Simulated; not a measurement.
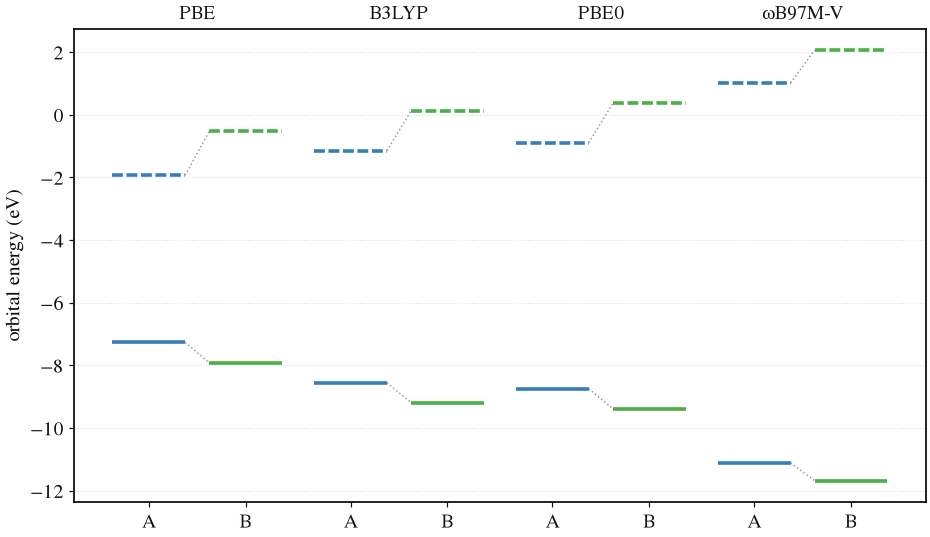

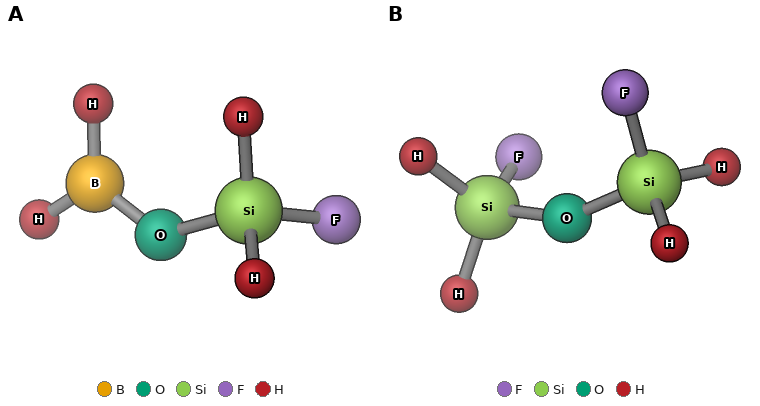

One change: A, BSiH₄OF (SMILES BO[SiH2]F), becomes B, Si₂H₄OF₂ (SMILES F[SiH2]O[SiH2]F). BH₂ on O is replaced by SiH₂F (bound through Si). HOMO (solid) and LUMO (dashed) computed in def2-TZVPP at PBE0-D4/def2-TZVP geometries, both minima by their frequencies, gas phase. Empty levels above zero depend strongly on the basis.

### What does the change do to HOMO and LUMO?

PBE: the HOMO falls by 0.66 eV, the LUMO rises by 1.41 eV, and the separation goes from 5.33 to 7.40 eV. B3LYP: the HOMO falls by 0.64 eV, the LUMO rises by 1.28 eV, and the separation goes from 7.41 to 9.33 eV. PBE0: the HOMO falls by 0.65 eV, the LUMO rises by 1.26 eV, and the separation goes from 7.85 to 9.76 eV. ωB97M-V: the HOMO falls by 0.57 eV, the LUMO rises by 1.05 eV, and the separation goes from 12.13 to 13.75 eV.

### Do the functionals agree on the effect?

They agree on the direction for both levels; the HOMO shift lies between −0.66 and −0.57 eV and the LUMO shift between 1.05 and 1.41 eV, while the separations themselves differ by up to 6.8 eV between functionals.

Caveats: one conformer of each flexible molecule.
